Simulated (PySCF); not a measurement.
# C4H8Te: NMR shieldings, spin-spin couplings, relativistic core levels

Aim: compute the NMR shieldings, spin-spin couplings, relativistic core levels of C4H8Te (`CC(C)C=[Te]`).

Computed with PySCF 2.14.0 and routines of our own; the level stands in each step. Atoms count from 0.

### 1 The starting structure

13 atoms, charge 0, multiplicity 1; geometry from: GFN2-xTB.

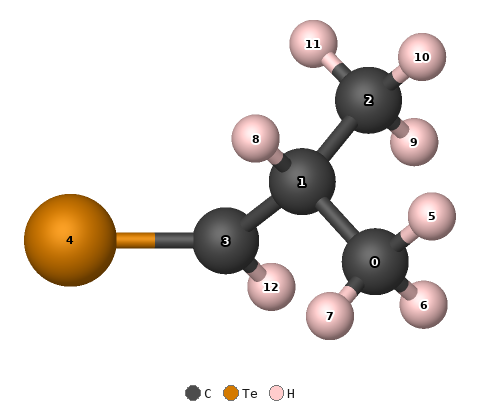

The starting geometry (carbon dark grey, tellurium orange, hydrogen pink).

### 2 Geometry optimisation at PBE0-D3(BJ)/def2-SVP

What the job is given:

```
{"job": {"xc": "PBE0", "basis": "def2-SVP", "d3": "d3bj", "grid": 1, "maxiter": 30, "shake": 0.01, "kind": "geom"}, "charge": 0, "multiplicity": 1}
C     -0.857500    -1.130380    -0.160090
C      0.226060    -0.064770    -0.317880
C     -0.376580     1.349420    -0.235610
C      1.278600    -0.243780     0.748750
Te     3.160820    -0.614070     0.464540
H     -1.631250    -0.968410    -0.943440
H     -1.352190    -1.007800     0.805490
H     -0.450690    -2.103010    -0.248790
H      0.701130    -0.178360    -1.276670
H     -0.830090     1.503760     0.751840
H     -1.112100     1.494650    -0.995260
H      0.432880     2.096750    -0.346540
H      0.816740    -0.150880     1.743340
```

Command:

```console
$ OMP_NUM_THREADS=1 python heavy_run.py task.json out
```

This one command runs all jobs of the session in turn.

Standard output:

```text
step   0  E = -424.92688145  max force = 0.033081
step   1  E = -424.93115451  max force = 0.007549
step   2  E = -424.93130059  max force = 0.001329
step   3  E = -424.93130381  max force = 0.000776
step   4  E = -424.93131209  max force = 0.000254
optimisation converged
```

Wall time 23 s (1 thread of Intel Xeon 6975P-C, shared host); peak memory 0.52 GiB.

The steps of the relaxation:

| step | energy from step 0 (eV) | largest force component (eV/Å) |
| --- | --- | --- |
| 0 | 0.0000 | 1.7011 |
| 1 | -0.1163 | 0.3882 |
| 2 | -0.1203 | 0.0683 |
| 3 | -0.1203 | 0.0399 |
| 4 | -0.1206 | 0.0131 |

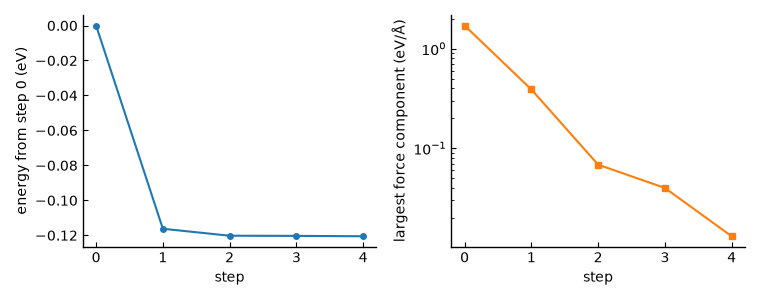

Energy and force, step by step.

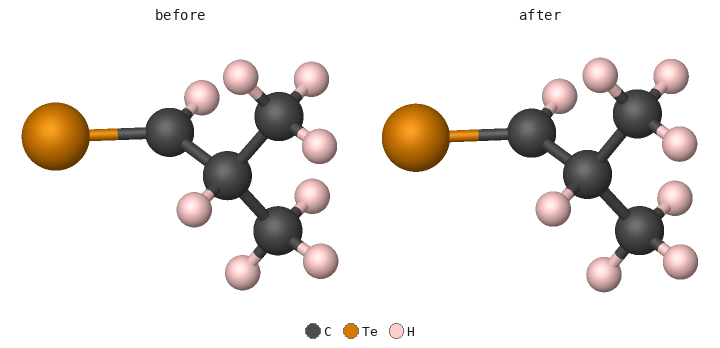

Before and after, at one scale.

Distances of close pairs at the start and the end, largest changes first:

| bond | before (Å) | after (Å) | change (Å) |
| --- | --- | --- | --- |
| C0–H7 | 1.058 | 1.099 | +0.041 |
| C2–H10 | 1.067 | 1.101 | +0.034 |
| C3–Te4 | 1.939 | 1.967 | +0.028 |
| C1–H8 | 1.076 | 1.102 | +0.026 |
| C1–C3 | 1.509 | 1.491 | -0.018 |
| C0–H5 | 1.113 | 1.101 | -0.012 |
| C0–H6 | 1.092 | 1.102 | +0.010 |
| C2–H11 | 1.107 | 1.100 | -0.008 |

The final coordinates are the input of the step that follows.

| at the end point | value |
| --- | --- |
| point group (found at 0.08 Å tolerance) | Cs |
| rotational constants (GHz, main isotopes) | 7.514, 1.065, 0.979 |
| dipole moment (D) | 2.15 |

### 3 NMR shieldings: PBE0/pcJ-1 Te:dyall-v2z, spin–orbit

What the job is given:

```
{"job": {"kind": "hnmr", "xc": "PBE0", "basis": {"default": "pcJ-1", "Te": "dyall-v2z"}, "rel": "so"}, "charge": 0, "multiplicity": 1}
C     -0.674103    -1.152634    -0.104269
C      0.436001    -0.102668    -0.222037
C     -0.131986     1.316918    -0.119393
C      1.449806    -0.319842     0.849137
Te     3.355338    -0.747792     0.615633
H     -1.419264    -1.007370    -0.901802
H     -1.194544    -1.074159     0.863964
H     -0.269374    -2.170900    -0.192812
H      0.930043    -0.217003    -1.200405
H     -0.605855     1.485902     0.861140
H     -0.897059     1.476150    -0.894740
H      0.656556     2.071696    -0.253215
H      1.063895    -0.225663     1.875741
```

Level: PBE0/pcJ-1 Te:dyall-v2z GIAO NMR shielding, X2C with spin-orbit coupling, screened-nuclear two-electron part, Gaussian nuclei, gas phase.

Standard output:

```text
spin-free SCF
coarse grid: 48528 points
cycle   1  E = -6950.5161559588  dE = -1.412e-02  |g| = 3.693e-01  |ddm| = 2.948e+00
cycle   2  E = -6950.5009463749  dE =  1.521e-02  |g| = 4.184e-01  |ddm| = 7.125e-01
cycle   3  E = -6950.5356772109  dE = -3.473e-02  |g| = 1.756e-01  |ddm| = 4.962e-01
cycle   4  E = -6950.5417612474  dE = -6.084e-03  |g| = 9.520e-02  |ddm| = 2.573e-01
cycle   5  E = -6950.5444889082  dE = -2.728e-03  |g| = 1.208e-02  |ddm| = 1.128e-01
cycle   6  E = -6950.5445314033  dE = -4.250e-05  |g| = 3.720e-03  |ddm| = 1.902e-02
cycle   7  E = -6950.5445328930  dE = -1.490e-06  |g| = 7.644e-04  |ddm| = 2.398e-03
final grid: 101856 points
cycle   8  E = -6950.5452107658  dE = -2.318e-06  |g| = 3.303e-03  |ddm| = 3.614e-03
cycle   9  E = -6950.5452031633  dE =  7.603e-06  |g| = 5.435e-03  |ddm| = 7.698e-03
cycle  10  E = -6950.5452111680  dE = -8.005e-06  |g| = 1.645e-03  |ddm| = 7.253e-03
cycle  11  E = -6950.5452119611  dE = -7.931e-07  |g| = 1.123e-04  |ddm| = 1.628e-03
cycle  12  E = -6950.5452119640  dE = -2.907e-09  |g| = 1.177e-05  |ddm| = 1.002e-04
converged SCF energy = -6950.5452119640
two-component SCF
cycle   1  E = -6949.7170930321  dE = -6.950e+03  |FDS-SDF| = 1.134e+02
cycle   2  E = -6951.6318510037  dE = -1.915e+00  |FDS-SDF| = 3.738e-01
cycle   3  E = -6951.6329487658  dE = -1.098e-03  |FDS-SDF| = 1.583e-02
cycle   4  E = -6951.6331901822  dE = -2.414e-04  |FDS-SDF| = 9.716e-03
cycle   5  E = -6951.6332696322  dE = -7.945e-05  |FDS-SDF| = 5.945e-03
cycle   6  E = -6951.6333399136  dE = -7.028e-05  |FDS-SDF| = 4.600e-03
cycle   7  E = -6951.6333917687  dE = -5.186e-05  |FDS-SDF| = 2.282e-03
cycle   8  E = -6951.6334053381  dE = -1.357e-05  |FDS-SDF| = 6.638e-04
cycle   9  E = -6951.6334066384  dE = -1.300e-06  |FDS-SDF| = 2.192e-04
cycle  10  E = -6951.6334067000  dE = -6.161e-08  |FDS-SDF| = 1.042e-04
cycle  11  E = -6951.6334067054  dE = -5.432e-09  |FDS-SDF| = 2.127e-05
converged, E = -6951.6334067054

Field gradients (au) and densities at the nuclei (bohr^-3)
atom        Vxx        Vyy        Vzz        centre      nuclear mean
  0 C     -0.0300    -0.0507     0.0807        125.739        125.736
  1 C      0.0357     0.0520    -0.0878        125.709        125.707
  2 C     -0.0301    -0.0501     0.0802        125.738        125.736
  3 C     -0.1924    -0.2946     0.4870        126.067        126.065
  4 Te     4.3993     5.3258    -9.7251     224909.816     218098.802
  5 H     -0.1369    -0.1468     0.2837          0.472          0.472
  6 H     -0.1353    -0.1461     0.2814          0.473          0.473
  7 H     -0.1378    -0.1466     0.2844          0.474          0.474
  8 H     -0.1334    -0.1372     0.2706          0.479          0.479
  9 H     -0.1352    -0.1461     0.2813          0.473          0.473
 10 H     -0.1371    -0.1471     0.2841          0.473          0.473
 11 H     -0.1376    -0.1463     0.2838          0.473          0.473
 12 H     -0.1380    -0.1440     0.2820          0.468          0.468
without picture change
  4 Te                         -10.5626                    485644.208

Core orbital energies (eV)
atom   shell        mean    spread
  4 Te 1s       -31664.733   0.000
  4 Te 2s        -4879.498   0.000
  4 Te 3s         -980.946   0.000
  4 Te 4s         -170.598   0.000
  4 Te 5s          -17.362   0.000
  4 Te 2p1/2     -4568.194   0.000
  4 Te 2p3/2     -4294.204   0.031
  4 Te 3p1/2      -852.798   0.000
  4 Te 3p3/2      -801.184   0.089
  4 Te 4p1/2      -126.000   0.000
  4 Te 4p3/2      -116.153   0.237
  4 Te 3d3/2      -575.843   0.087
  4 Te 3d5/2      -565.202   0.114
  4 Te 4d3/2       -44.584   0.308
  4 Te 4d5/2       -43.072   0.396

vertical triplet (scalar unrestricted SCF): 1.150 eV

Shielding tensors (ppm)
atom      isotropic    diamagn.    paramagn.     s11        s22        s33       span
  0 C       189.65      247.41      -57.76      87.91      99.11     381.92     294.01
  1 C        82.67      240.85     -158.19     -50.67     138.71     159.97     210.64
  2 C       189.11      247.38      -58.28      89.30     100.05     377.98     288.69
  3 C      -201.58      255.72     -457.30    -477.75    -123.18      -3.80     473.94
  4 Te     -798.32     4968.97    -5767.29   -8186.49    2664.91    3126.62   11313.11
  5 H        32.08       29.89        2.20      22.01      24.65      49.59      27.58
  6 H        31.20       29.96        1.24      26.56      30.09      36.95      10.39
  7 H        28.14       29.57       -1.43      22.21      27.30      34.92      12.71
  8 H        24.79       30.87       -6.08      20.67      25.14      28.55       7.88
  9 H        31.22       29.96        1.26      26.59      30.06      37.01      10.42
 10 H        32.10       29.91        2.19      22.16      24.56      49.59      27.42
 11 H        28.15       29.56       -1.41      22.07      27.33      35.04      12.96
 12 H        -9.45       29.60      -39.05     -75.59       3.66      43.57     119.17
```

Wall time 3.6 min (1 thread of Intel Xeon 6975P-C, shared host); peak memory 1.8 GiB.

The run ended normally, but its values are not to be used for the molecule: the reference is near a triplet instability, so Fermi-contact and spin-dipole terms are unreliable.

### 4 Spin-spin couplings: PBE0/pcJ-1 Te:dyall-v2z, spin–orbit

Settings changed since step 3:

```diff
@@ -1,2 +1,2 @@
-{"job": {"kind": "hnmr", "xc": "PBE0", "basis": {"default": "pcJ-1", "Te": "dyall-v2z"}, "rel": "so"}, "charge": 0, "multiplicity": 1}
+{"job": {"kind": "hj", "xc": "PBE0", "basis": {"default": "pcJ-1", "Te": "dyall-v2z"}, "rel": "so", "atoms": [4]}, "charge": 0, "multiplicity": 1}
 C     -0.674103    -1.152634    -0.104269
```

With the program's defaults for keys left out, this is: PBE0/pcJ-1 Te:dyall-v2z indirect spin-spin coupling, X2C with spin-orbit coupling, screened-nuclear two-electron part, Gaussian nuclei, gas phase.

Standard output:

```text
spin-free SCF
coarse grid: 48528 points
cycle   1  E = -6950.5161559588  dE = -1.412e-02  |g| = 3.693e-01  |ddm| = 2.948e+00
cycle   2  E = -6950.5009463749  dE =  1.521e-02  |g| = 4.184e-01  |ddm| = 7.125e-01
cycle   3  E = -6950.5356772109  dE = -3.473e-02  |g| = 1.756e-01  |ddm| = 4.962e-01
cycle   4  E = -6950.5417612474  dE = -6.084e-03  |g| = 9.520e-02  |ddm| = 2.573e-01
cycle   5  E = -6950.5444889082  dE = -2.728e-03  |g| = 1.208e-02  |ddm| = 1.128e-01
cycle   6  E = -6950.5445314033  dE = -4.250e-05  |g| = 3.720e-03  |ddm| = 1.902e-02
cycle   7  E = -6950.5445328930  dE = -1.490e-06  |g| = 7.644e-04  |ddm| = 2.398e-03
final grid: 101856 points
cycle   8  E = -6950.5452107658  dE = -2.318e-06  |g| = 3.303e-03  |ddm| = 3.614e-03
cycle   9  E = -6950.5452031633  dE =  7.603e-06  |g| = 5.435e-03  |ddm| = 7.698e-03
cycle  10  E = -6950.5452111680  dE = -8.005e-06  |g| = 1.645e-03  |ddm| = 7.253e-03
cycle  11  E = -6950.5452119611  dE = -7.931e-07  |g| = 1.123e-04  |ddm| = 1.628e-03
cycle  12  E = -6950.5452119640  dE = -2.907e-09  |g| = 1.177e-05  |ddm| = 1.002e-04
converged SCF energy = -6950.5452119640
two-component SCF
cycle   1  E = -6949.7170930321  dE = -6.950e+03  |FDS-SDF| = 1.134e+02
cycle   2  E = -6951.6318510037  dE = -1.915e+00  |FDS-SDF| = 3.738e-01
cycle   3  E = -6951.6329487658  dE = -1.098e-03  |FDS-SDF| = 1.583e-02
cycle   4  E = -6951.6331901822  dE = -2.414e-04  |FDS-SDF| = 9.716e-03
cycle   5  E = -6951.6332696322  dE = -7.945e-05  |FDS-SDF| = 5.945e-03
cycle   6  E = -6951.6333399136  dE = -7.028e-05  |FDS-SDF| = 4.600e-03
cycle   7  E = -6951.6333917687  dE = -5.186e-05  |FDS-SDF| = 2.282e-03
cycle   8  E = -6951.6334053381  dE = -1.357e-05  |FDS-SDF| = 6.638e-04
cycle   9  E = -6951.6334066384  dE = -1.300e-06  |FDS-SDF| = 2.192e-04
cycle  10  E = -6951.6334067000  dE = -6.161e-08  |FDS-SDF| = 1.042e-04
cycle  11  E = -6951.6334067054  dE = -5.432e-09  |FDS-SDF| = 2.127e-05
converged, E = -6951.6334067054

Indirect spin-spin couplings
  i        j     bonds      J/Hz   K/1e19 T2/J   anisotropy/Hz
  4 125Te   0  13C    3      -49.98       52.00       197.4
  4 125Te   1  13C    2       76.16      -79.24      -210.9
  4 125Te   2  13C    3      -48.90       50.88       193.8
  4 125Te   3  13C    1      627.65     -653.04      1014.6
  4 125Te   5   1H    4      -12.09        3.16        76.5
  4 125Te   6   1H    4        2.96       -0.78       -22.8
  4 125Te   7   1H    4        1.92       -0.50        25.1
  4 125Te   8   1H    3        4.55       -1.19        57.5
  4 125Te   9   1H    4        2.87       -0.75       -22.1
  4 125Te  10   1H    4      -12.19        3.19        75.2
  4 125Te  11   1H    4        2.25       -0.59        24.8
  4 125Te  12   1H    2       96.52      -25.26       269.8
```

Run time: 2.6 min. Hardware: 1 thread of Intel Xeon 6975P-C, shared host; peak memory 1.4 GiB.

It converged, yet the result is unsound: the reference is near a triplet instability, so Fermi-contact and spin-dipole terms are unreliable.

### 5 Relativistic core levels: PBE0/pcJ-1 Te:dyall-v2z, spin–orbit

Settings changed since step 4:

```diff
@@ -1,2 +1,2 @@
-{"job": {"kind": "hj", "xc": "PBE0", "basis": {"default": "pcJ-1", "Te": "dyall-v2z"}, "rel": "so", "atoms": [4]}, "charge": 0, "multiplicity": 1}
+{"job": {"kind": "hxps", "xc": "PBE0", "basis": {"default": "pcJ-1", "Te": "dyall-v2z"}, "rel": "so", "holes": [[4, "3d"]]}, "charge": 0, "multiplicity": 1}
 C     -0.674103    -1.152634    -0.104269
```

Level: PBE0/pcJ-1 Te:dyall-v2z core ionisation, delta-SCF with one localised hole, X2C with spin-orbit coupling, screened-nuclear two-electron part, Gaussian nuclei, gas phase.

Standard output:

```text
spin-free SCF
coarse grid: 48528 points
cycle   1  E = -6950.5161559588  dE = -1.412e-02  |g| = 3.693e-01  |ddm| = 2.948e+00
cycle   2  E = -6950.5009463749  dE =  1.521e-02  |g| = 4.184e-01  |ddm| = 7.125e-01
cycle   3  E = -6950.5356772109  dE = -3.473e-02  |g| = 1.756e-01  |ddm| = 4.962e-01
cycle   4  E = -6950.5417612474  dE = -6.084e-03  |g| = 9.520e-02  |ddm| = 2.573e-01
cycle   5  E = -6950.5444889082  dE = -2.728e-03  |g| = 1.208e-02  |ddm| = 1.128e-01
cycle   6  E = -6950.5445314033  dE = -4.250e-05  |g| = 3.720e-03  |ddm| = 1.902e-02
cycle   7  E = -6950.5445328930  dE = -1.490e-06  |g| = 7.644e-04  |ddm| = 2.398e-03
final grid: 101856 points
cycle   8  E = -6950.5452107658  dE = -2.318e-06  |g| = 3.303e-03  |ddm| = 3.614e-03
cycle   9  E = -6950.5452031633  dE =  7.603e-06  |g| = 5.435e-03  |ddm| = 7.698e-03
cycle  10  E = -6950.5452111680  dE = -8.005e-06  |g| = 1.645e-03  |ddm| = 7.253e-03
cycle  11  E = -6950.5452119611  dE = -7.931e-07  |g| = 1.123e-04  |ddm| = 1.628e-03
cycle  12  E = -6950.5452119640  dE = -2.907e-09  |g| = 1.177e-05  |ddm| = 1.002e-04
converged SCF energy = -6950.5452119640
two-component SCF
cycle   1  E = -6949.7170930321  dE = -6.950e+03  |FDS-SDF| = 1.134e+02
cycle   2  E = -6951.6318510037  dE = -1.915e+00  |FDS-SDF| = 3.738e-01
cycle   3  E = -6951.6329487658  dE = -1.098e-03  |FDS-SDF| = 1.583e-02
cycle   4  E = -6951.6331901822  dE = -2.414e-04  |FDS-SDF| = 9.716e-03
cycle   5  E = -6951.6332696322  dE = -7.945e-05  |FDS-SDF| = 5.945e-03
cycle   6  E = -6951.6333399136  dE = -7.028e-05  |FDS-SDF| = 4.600e-03
cycle   7  E = -6951.6333917687  dE = -5.186e-05  |FDS-SDF| = 2.282e-03
cycle   8  E = -6951.6334053381  dE = -1.357e-05  |FDS-SDF| = 6.638e-04
cycle   9  E = -6951.6334066384  dE = -1.300e-06  |FDS-SDF| = 2.192e-04
cycle  10  E = -6951.6334067000  dE = -6.161e-08  |FDS-SDF| = 1.042e-04
cycle  11  E = -6951.6334067054  dE = -5.432e-09  |FDS-SDF| = 2.127e-05
converged, E = -6951.6334067054

Field gradients (au) and densities at the nuclei (bohr^-3)
atom        Vxx        Vyy        Vzz        centre      nuclear mean
  0 C     -0.0300    -0.0507     0.0807        125.739        125.736
  1 C      0.0357     0.0520    -0.0878        125.709        125.707
  2 C     -0.0301    -0.0501     0.0802        125.738        125.736
  3 C     -0.1924    -0.2946     0.4870        126.067        126.065
  4 Te     4.3993     5.3258    -9.7251     224909.816     218098.802
  5 H     -0.1369    -0.1468     0.2837          0.472          0.472
  6 H     -0.1353    -0.1461     0.2814          0.473          0.473
  7 H     -0.1378    -0.1466     0.2844          0.474          0.474
  8 H     -0.1334    -0.1372     0.2706          0.479          0.479
  9 H     -0.1352    -0.1461     0.2813          0.473          0.473
 10 H     -0.1371    -0.1471     0.2841          0.473          0.473
 11 H     -0.1376    -0.1463     0.2838          0.473          0.473
 12 H     -0.1380    -0.1440     0.2820          0.468          0.468
without picture change
  4 Te                         -10.5626                    485644.208

Core orbital energies (eV)
atom   shell        mean    spread
  4 Te 1s       -31664.733   0.000
  4 Te 2s        -4879.498   0.000
  4 Te 3s         -980.946   0.000
  4 Te 4s         -170.598   0.000
  4 Te 5s          -17.362   0.000
  4 Te 2p1/2     -4568.194   0.000
  4 Te 2p3/2     -4294.204   0.031
  4 Te 3p1/2      -852.798   0.000
  4 Te 3p3/2      -801.184   0.089
  4 Te 4p1/2      -126.000   0.000
  4 Te 4p3/2      -116.153   0.237
  4 Te 3d3/2      -575.843   0.087
  4 Te 3d5/2      -565.202   0.114
  4 Te 4d3/2       -44.584   0.308
  4 Te 4d5/2       -43.072   0.396

hole in 3d5/2 of atom 4
cycle   1  E = -6929.7350218329  dE = -6.930e+03  |FDS-SDF| = 4.658e+00
cycle   2  E = -6929.8999609365  dE = -1.649e-01  |FDS-SDF| = 3.560e+00
cycle   3  E = -6930.3936917792  dE = -4.937e-01  |FDS-SDF| = 3.994e-01
cycle   4  E = -6930.4114233952  dE = -1.773e-02  |FDS-SDF| = 2.920e-01
cycle   5  E = -6930.4355826617  dE = -2.416e-02  |FDS-SDF| = 2.820e-02
cycle   6  E = -6930.4357530122  dE = -1.704e-04  |FDS-SDF| = 1.276e-02
cycle   7  E = -6930.4358063727  dE = -5.336e-05  |FDS-SDF| = 4.187e-03
cycle   8  E = -6930.4358163099  dE = -9.937e-06  |FDS-SDF| = 1.438e-03
cycle   9  E = -6930.4358182560  dE = -1.946e-06  |FDS-SDF| = 5.538e-04
cycle  10  E = -6930.4358187058  dE = -4.499e-07  |FDS-SDF| = 2.690e-04
cycle  11  E = -6930.4358189486  dE = -2.427e-07  |FDS-SDF| = 1.491e-04
cycle  12  E = -6930.4358190368  dE = -8.825e-08  |FDS-SDF| = 8.364e-05
converged, E = -6930.4358190368

Core binding energies (eV)
atom   line    delta-SCF   -orbital   splitting
  4 Te 3d5/2     576.754     565.20    10.642
```

Run time: 1.9 min. Hardware: 1 thread of Intel Xeon 6975P-C, shared host; peak memory 1.6 GiB.

Key values:

| quantity | value |
| --- | --- |
| energy from spin-orbit coupling | -1.0882 Eh |

### 6 NMR shieldings: PBE0/pcJ-1 Te:dyall-v2z, spin-free

Settings changed since step 5:

```diff
@@ -1,2 +1,2 @@
-{"job": {"kind": "hxps", "xc": "PBE0", "basis": {"default": "pcJ-1", "Te": "dyall-v2z"}, "rel": "so", "holes": [[4, "3d"]]}, "charge": 0, "multiplicity": 1}
+{"job": {"kind": "hnmr", "xc": "PBE0", "basis": {"default": "pcJ-1", "Te": "dyall-v2z"}, "rel": "sf"}, "charge": 0, "multiplicity": 1}
 C     -0.674103    -1.152634    -0.104269
```

Level: PBE0/pcJ-1 Te:dyall-v2z GIAO NMR shielding, spin-free X2C, Gaussian nuclei, gas phase.

Standard output:

```text
spin-free SCF
coarse grid: 48528 points
cycle   1  E = -6950.5161559588  dE = -1.412e-02  |g| = 3.693e-01  |ddm| = 2.948e+00
cycle   2  E = -6950.5009463749  dE =  1.521e-02  |g| = 4.184e-01  |ddm| = 7.125e-01
cycle   3  E = -6950.5356772109  dE = -3.473e-02  |g| = 1.756e-01  |ddm| = 4.962e-01
cycle   4  E = -6950.5417612474  dE = -6.084e-03  |g| = 9.520e-02  |ddm| = 2.573e-01
cycle   5  E = -6950.5444889082  dE = -2.728e-03  |g| = 1.208e-02  |ddm| = 1.128e-01
cycle   6  E = -6950.5445314033  dE = -4.250e-05  |g| = 3.720e-03  |ddm| = 1.902e-02
cycle   7  E = -6950.5445328930  dE = -1.490e-06  |g| = 7.644e-04  |ddm| = 2.398e-03
final grid: 101856 points
cycle   8  E = -6950.5452107658  dE = -2.318e-06  |g| = 3.303e-03  |ddm| = 3.614e-03
cycle   9  E = -6950.5452031633  dE =  7.603e-06  |g| = 5.435e-03  |ddm| = 7.698e-03
cycle  10  E = -6950.5452111680  dE = -8.005e-06  |g| = 1.645e-03  |ddm| = 7.253e-03
cycle  11  E = -6950.5452119611  dE = -7.931e-07  |g| = 1.123e-04  |ddm| = 1.628e-03
cycle  12  E = -6950.5452119640  dE = -2.907e-09  |g| = 1.177e-05  |ddm| = 1.002e-04
converged SCF energy = -6950.5452119640
check of the scalar solution
cycle   1  E = -6950.5452119641  dE = -6.951e+03  |FDS-SDF| = 1.177e-05
cycle   2  E = -6950.5452119640  dE =  8.458e-11  |FDS-SDF| = 1.877e-05
converged, E = -6950.5452119640

Field gradients (au) and densities at the nuclei (bohr^-3)
atom        Vxx        Vyy        Vzz        centre      nuclear mean
  0 C     -0.0305    -0.0514     0.0819        125.738        125.736
  1 C      0.0365     0.0531    -0.0895        125.710        125.707
  2 C     -0.0307    -0.0508     0.0814        125.738        125.736
  3 C     -0.2046    -0.3036     0.5082        126.074        126.071
  4 Te     4.4183     5.6277   -10.0460     224746.931     217935.796
  5 H     -0.1369    -0.1468     0.2837          0.472          0.472
  6 H     -0.1352    -0.1461     0.2813          0.473          0.473
  7 H     -0.1377    -0.1466     0.2843          0.474          0.474
  8 H     -0.1333    -0.1370     0.2704          0.479          0.479
  9 H     -0.1351    -0.1461     0.2813          0.473          0.473
 10 H     -0.1370    -0.1471     0.2841          0.473          0.473
 11 H     -0.1375    -0.1462     0.2837          0.473          0.473
 12 H     -0.1384    -0.1431     0.2815          0.468          0.468
without picture change
  4 Te                         -10.9036                    485661.818

Core orbital energies (eV)
atom   shell        mean    spread
  4 Te 1s       -31666.383   0.000
  4 Te 2s        -4879.870   0.000
  4 Te 3s         -981.053   0.000
  4 Te 4s         -170.627   0.000
  4 Te 5s          -17.372   0.000
  4 Te 2p        -4381.949   0.051
  4 Te 3p         -817.769   0.146
  4 Te 4p         -119.316   0.356
  4 Te 3d         -569.504   0.132
  4 Te 4d          -43.686   0.471

Shielding tensors (ppm)
atom      isotropic    diamagn.    paramagn.     s11        s22        s33       span
  0 C       160.88      248.29      -87.41     147.19     152.80     182.64      35.46
  1 C       120.61      241.96     -121.35      93.50     114.60     153.72      60.22
  2 C       160.89      248.27      -87.38     147.50     152.56     182.63      35.13
  3 C      -164.92      256.05     -420.97    -443.43    -199.82     148.50     591.93
  4 Te    -1715.18     5417.73    -7132.90   -7760.21    -349.03    2963.71   10723.92
  5 H        30.04       29.88        0.16      26.38      27.47      36.27       9.89
  6 H        29.98       29.95        0.03      26.49      28.37      35.08       8.59
  7 H        30.10       29.58        0.52      25.72      28.52      36.07      10.35
  8 H        27.54       30.86       -3.32      25.22      26.31      31.08       5.85
  9 H        29.98       29.95        0.02      26.49      28.34      35.09       8.60
 10 H        30.06       29.90        0.16      26.39      27.53      36.27       9.88
 11 H        30.07       29.57        0.51      25.67      28.47      36.07      10.40
 12 H        18.05       29.58      -11.53       4.83      20.58      28.75      23.92
```

It took 53 s on 1 thread of Intel Xeon 6975P-C, shared host; peak memory 1.5 GiB.

[end of part 1 of 2]
